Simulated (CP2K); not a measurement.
**CH3BFNO (SMILES NC1(F)BO1) at BLYP-D2/TZV2P-MOLOPT-SCAN-GTH (core potential, ngrids 4)**

Aim: the energy change on altering one bond length of CH3BFNO at BLYP-D2/TZV2P-MOLOPT-SCAN-GTH (core potential, ngrids 4), from 2 runs. 

The results are computed with CP2K 2026.2.

1 further run of the same task is left out (it didn't finish). Runs told in other sessions of the task aren't counted.

### 1 The molecule

The species is CH3BFNO (8 atoms), meant as a singlet with charge 0. SMILES: `NC1(F)BO1`. Geometry: relaxed at PBE0-D4/def2-TZVP. This is one conformer, not always the lowest.

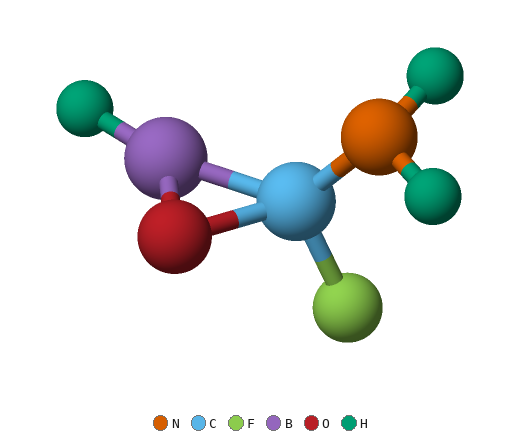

Viewed from a chosen angle; nitrogen orange, carbon blue, fluorine green, boron purple, oxygen red, hydrogen teal.

### 2 The energy at BLYP-D2/TZV2P-MOLOPT-SCAN-GTH (core potential, ngrids 4)

The input, mol.inp:

```
&GLOBAL
 PROJECT_NAME mol
 RUN_TYPE ENERGY
 PRINT_LEVEL MEDIUM
&END GLOBAL

&FORCE_EVAL
 METHOD QUICKSTEP
 &DFT
  BASIS_SET_FILE_NAME BASIS_MOLOPT_UZH
  POTENTIAL_FILE_NAME GTH_POTENTIALS
  ! Quickstep
  &QS
   METHOD GAPW_XC
   EPS_DEFAULT 1.0E-10
  &END QS
  &MGRID
   CUTOFF 250
   REL_CUTOFF 40
   NGRIDS 4
  &END MGRID
  &POISSON
   PERIODIC XYZ
   POISSON_SOLVER PERIODIC
  &END POISSON
  &SCF
   SCF_GUESS ATOMIC
   EPS_SCF 5.0E-07
   MAX_SCF 100
   ADDED_MOS 5
   &DIAGONALIZATION
    ALGORITHM STANDARD
   &END DIAGONALIZATION
   &MIXING
    METHOD PULAY_MIXING
    ALPHA 0.2
    NBUFFER 8
   &END MIXING
  &END SCF
  ! functional
  &XC
   &XC_FUNCTIONAL BLYP
   &END XC_FUNCTIONAL
   &VDW_POTENTIAL
    POTENTIAL_TYPE PAIR_POTENTIAL
    &PAIR_POTENTIAL
     TYPE DFTD2
     REFERENCE_FUNCTIONAL BLYP
     R_CUTOFF 15
    &END PAIR_POTENTIAL
   &END VDW_POTENTIAL
  &END XC
  &PRINT
   &MO ON
    ENERGIES T
    OCCUPATION_NUMBERS T
    NDIGITS 6
    &EACH
     QS_SCF 0
    &END EACH
    ADD_LAST NUMERIC
   &END MO
   &HIRSHFELD OFF
   &END HIRSHFELD
  &END PRINT
 &END DFT
 ! structure
 &SUBSYS
  &CELL
   ABC 11.8 13.3 11.7
   PERIODIC XYZ
  &END CELL
  &COORD
   N     -0.431000     1.148400     0.184600
   C      0.054100    -0.061200    -0.289600
   F      0.122100    -0.132700    -1.658300
   B      0.337600    -1.307200     0.515100
   O      1.346900    -0.473000     0.255300
   H     -1.439500     1.170100     0.211400
   H     -0.075300     1.941600    -0.336200
   H      0.177200    -2.343100     1.061900
  &END COORD
  &TOPOLOGY
   &CENTER_COORDINATES
   &END CENTER_COORDINATES
  &END TOPOLOGY
  &KIND N
   BASIS_SET TZV2P-MOLOPT-SCAN-GTH-q5
   POTENTIAL GTH-BLYP-q5
  &END KIND
  &KIND C
   BASIS_SET TZV2P-MOLOPT-SCAN-GTH-q4
   POTENTIAL GTH-BLYP-q4
  &END KIND
  &KIND F
   BASIS_SET TZV2P-MOLOPT-SCAN-GTH-q7
   POTENTIAL GTH-BLYP-q7
  &END KIND
  &KIND B
   BASIS_SET TZV2P-MOLOPT-SCAN-GTH-q3
   POTENTIAL GTH-BLYP-q3
  &END KIND
  &KIND O
   BASIS_SET TZV2P-MOLOPT-SCAN-GTH-q6
   POTENTIAL GTH-BLYP-q6
  &END KIND
  &KIND H
   BASIS_SET TZV2P-MOLOPT-SCAN-GTH-q1
   POTENTIAL GTH-BLYP-q1
  &END KIND
 &END SUBSYS
&END FORCE_EVAL
```

The run is started by

```
OMP_NUM_THREADS=1 cp2k.psmp -i mol.inp -o mol.out
```

The program printed:

```text
CP2K| version string:                                       CP2K version 2026.2
[...]
 GLOBAL| Method name                                                        CP2K
[...]
 GLOBAL| Run type                                                         ENERGY
[...]
 DFT| Spin restricted Kohn-Sham (RKS) calculation                            RKS
 DFT| Multiplicity                                                             1
[...]
 DFT| Charge                                                                   0
[...]
 FUNCTIONAL| BECKE88:
 FUNCTIONAL| LYP:
[...]
 QS| Method:                                                             GAPW_XC
[...]
 QS| Density cutoff [a.u.]:                                                125.0
[...]
 QS| Relative density cutoff [a.u.]:                                        20.0
[...]
                             - Atoms:                                          8
[...]
                             - Spherical basis functions:                    187
[...]
 Number of electrons:                                                         28
[...]
     1 NoMix/Diag. 0.20E+00    0.8     1.03453977       -60.2883836441 -6.03E+01
[...]
    39 Pulay/Diag. 0.20E+00    1.1     0.00000046       -60.4221596563  8.84E-06
  *** SCF run converged in    39 steps ***
[...]
  Overlap energy of the core charge distribution:               0.00000510811308
  Self energy of the core charge distribution:               -154.86041567591099
  Core Hamiltonian energy:                                     45.30590804284815
  Hartree energy:                                              63.66532822958961
  Exchange-correlation energy:                                -13.21189599690234
  Dispersion energy:                                           -0.00449834264096
[...]
                     Mulliken Population Analysis
 #  Atom  Element  Kind  Atomic population                           Net charge
       1     N        1          5.092072                             -0.092072
       2     C        2          3.961968                              0.038032
       3     F        3          7.254927                             -0.254927
       4     B        4          2.566873                              0.433127
       5     O        5          6.302859                             -0.302859
       6     H        6          0.928162                              0.071838
       7     H        6          0.923477                              0.076523
       8     H        6          0.969662                              0.030338
 # Total charge                             28.000000                 -0.000000
[...]
 ENERGY| Total FORCE_EVAL ( QS ) energy [hartree]            -60.422159656341535
[...]
```

Run time: 46 s. Hardware: 1 thread of Arm Neoverse V2, shared host; peak memory 1.3 GiB.

### 3 The distorted shape at the same level

The input, molecule.inp:

```
&GLOBAL
    PROJECT_NAME molecule
    RUN_TYPE ENERGY
    PRINT_LEVEL MEDIUM
&END

&FORCE_EVAL
    METHOD QUICKSTEP
    &DFT
        BASIS_SET_FILE_NAME BASIS_MOLOPT_UZH
        POTENTIAL_FILE_NAME GTH_POTENTIALS
        # Quickstep
        &QS
            METHOD GAPW_XC
            EPS_DEFAULT 1.0E-10
        &END
        &MGRID
            CUTOFF 250
            REL_CUTOFF 40
            NGRIDS 4
        &END
        &POISSON
            PERIODIC XYZ
            POISSON_SOLVER PERIODIC
        &END
        &SCF
            SCF_GUESS ATOMIC
            EPS_SCF 5.0E-07
            MAX_SCF 100
            ADDED_MOS 5
            &DIAGONALIZATION
                ALGORITHM STANDARD
            &END
            &MIXING
                METHOD PULAY_MIXING
                ALPHA 0.2
                NBUFFER 8
            &END
        &END
        &XC
            &XC_FUNCTIONAL BLYP
            &END
            &VDW_POTENTIAL
                POTENTIAL_TYPE PAIR_POTENTIAL
                &PAIR_POTENTIAL
                    TYPE DFTD2
                    REFERENCE_FUNCTIONAL BLYP
                    R_CUTOFF 15
                &END
            &END
        &END
        # extra output
        &PRINT
            &MO ON
                ENERGIES T
                OCCUPATION_NUMBERS T
                NDIGITS 6
                &EACH
                    QS_SCF 0
                &END
                ADD_LAST NUMERIC
            &END
            &HIRSHFELD OFF
            &END
        &END
    &END
    &SUBSYS
        # box in angstrom
        &CELL
            ABC 11.8 13.2 11.7
            PERIODIC XYZ
        &END
        &COORD
            N     -0.395418     1.227747     0.132502
            C      0.089682     0.018147    -0.341698
            F      0.157682    -0.053353    -1.710398
            B      0.373182    -1.227853     0.463002
            O      1.382482    -0.393653     0.203202
            H     -1.403918     1.249447     0.159302
            H     -0.075300     1.941600    -0.336200
            H      0.212782    -2.263753     1.009802
        &END
        &TOPOLOGY
            &CENTER_COORDINATES
            &END
        &END
        &KIND N
            BASIS_SET TZV2P-MOLOPT-SCAN-GTH-q5
            POTENTIAL GTH-BLYP-q5
        &END
        &KIND C
            BASIS_SET TZV2P-MOLOPT-SCAN-GTH-q4
            POTENTIAL GTH-BLYP-q4
        &END
        &KIND F
            BASIS_SET TZV2P-MOLOPT-SCAN-GTH-q7
            POTENTIAL GTH-BLYP-q7
        &END
        &KIND B
            BASIS_SET TZV2P-MOLOPT-SCAN-GTH-q3
            POTENTIAL GTH-BLYP-q3
        &END
        &KIND O
            BASIS_SET TZV2P-MOLOPT-SCAN-GTH-q6
            POTENTIAL GTH-BLYP-q6
        &END
        &KIND H
            BASIS_SET TZV2P-MOLOPT-SCAN-GTH-q1
            POTENTIAL GTH-BLYP-q1
        &END
    &END
&END
```

The run is started by

```
OMP_NUM_THREADS=1 cp2k.psmp -i molecule.inp -o molecule.out
```

The program printed:

```text
CP2K| version string:                                       CP2K version 2026.2
[...]
 GLOBAL| Method name                                                        CP2K
[...]
 GLOBAL| Run type                                                         ENERGY
[...]
 DFT| Spin restricted Kohn-Sham (RKS) calculation                            RKS
 DFT| Multiplicity                                                             1
[...]
 DFT| Charge                                                                   0
[...]
 FUNCTIONAL| BECKE88:
 FUNCTIONAL| LYP:
[...]
 QS| Method:                                                             GAPW_XC
[...]
 QS| Density cutoff [a.u.]:                                                125.0
[...]
 QS| Relative density cutoff [a.u.]:                                        20.0
[...]
                             - Atoms:                                          8
[...]
                             - Spherical basis functions:                    187
[...]
 Number of electrons:                                                         28
[...]
     1 NoMix/Diag. 0.20E+00    0.9     1.04816313       -60.2876196176 -6.03E+01
[...]
    53 Pulay/Diag. 0.20E+00    1.1     0.00000041       -60.4110606070  1.40E-06
  *** SCF run converged in    53 steps ***
[...]
  Overlap energy of the core charge distribution:               0.00000691851880
  Self energy of the core charge distribution:               -154.86041567591099
  Core Hamiltonian energy:                                     45.46693719260579
  Hartree energy:                                              63.56122140034076
  Exchange-correlation energy:                                -13.25132375628293
  Dispersion energy:                                           -0.00451153432530
[...]
                     Mulliken Population Analysis
 #  Atom  Element  Kind  Atomic population                           Net charge
       1     N        1          5.119984                             -0.119984
       2     C        2          3.949025                              0.050975
       3     F        3          7.254956                             -0.254956
       4     B        4          2.565249                              0.434751
       5     O        5          6.305068                             -0.305068
       6     H        6          0.915065                              0.084935
       7     H        6          0.920721                              0.079279
       8     H        6          0.969932                              0.030068
 # Total charge                             28.000000                 -0.000000
[...]
 ENERGY| Total FORCE_EVAL ( QS ) energy [hartree]            -60.411060606995257
[...]
```

Wall time 62 s (1 thread of Arm Neoverse V2, shared host); peak memory 1.3 GiB.

### 4 Outcome

At BLYP-D2/TZV2P-MOLOPT-SCAN-GTH (core potential, ngrids 4):

| quantity | value |
| --- | --- |
| first shape: total energy | -60.42216 Eh |
| first shape: dispersion energy | -11.81 kJ/mol |
| distorted shape: total energy | -60.41106 Eh |
| distorted shape: dispersion energy | -11.85 kJ/mol |
| energy change with the N1–H7 bond shortened from 1.013 to 0.912 Å | 0.302 eV |

What this shows: With the N1–H7 bond shortened from 1.013 to 0.912 Å the energy rises by 0.30 eV (29.1 kJ/mol). The first shape isn't relaxed at this level, so the change isn't measured from a minimum.
